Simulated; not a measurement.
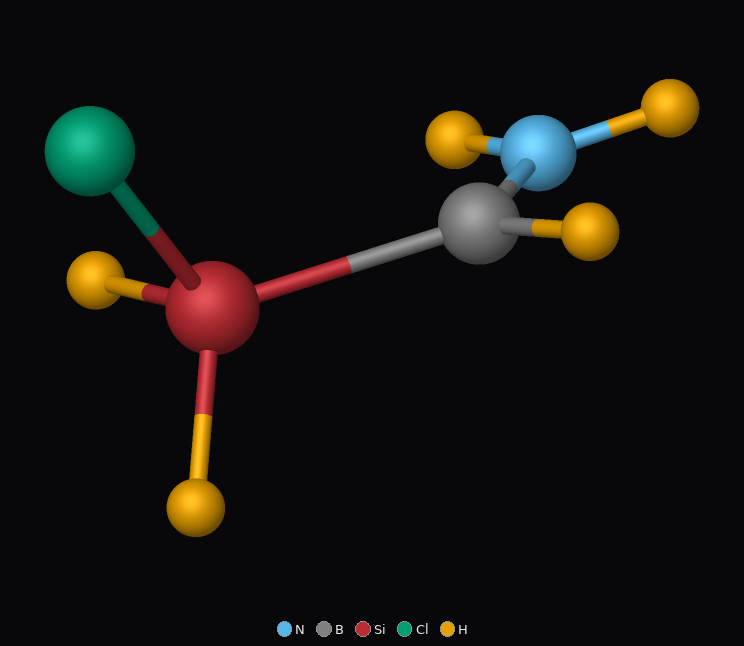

Sticks follow a distance rule. Harmonic vibrations computed with RKS PBE0-D4/def2-TZVP at a stationary point of the same level.

### How many imaginary frequencies does it have?

A minimum: no imaginary frequency, and the lowest mode lies at 50 cm⁻¹.

### List the wavenumbers.

21 modes: 50, 144, 223, 452, 539, 587, 622, 667, 705, 825, 900, 920, 945, 1145, 1371, 1649, 2194, 2215, 2609, 3594, 3686 cm⁻¹.

Timing: the PBE0-D4/def2-TZVP vibrational analysis behind this (9 atoms in its input) took 2 min on 2 threads of Arm Neoverse V2. The host was shared, so the time is rough. The program was a development build.
